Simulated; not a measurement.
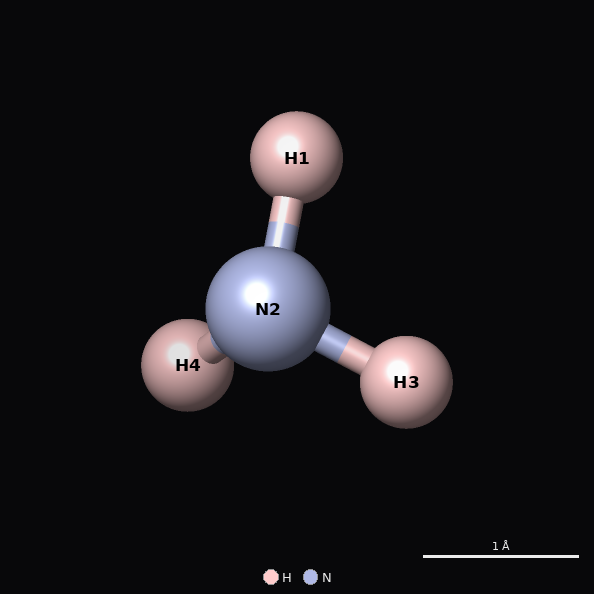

Orthographic view with a scale bar. The geometry was computed by an optimisation with PBE0-D4/def2-TZVP.

Give an XYZ file in the frame of the picture: x to the right, y up, z towards the viewer, origin at the mean of the atomic positions.

```xyz
4
NH3
H    0.04   0.94   0.05
N   -0.14  -0.03   0.24
H    0.75  -0.51   0.25
H   -0.66  -0.40  -0.55
```

Run time: the PBE0-D4/def2-TZVP relaxation behind this (4 atoms in its input) took 0.85 s (wall time) on 4 threads of Arm Neoverse V1. The host was shared with other jobs. The program was a development build.
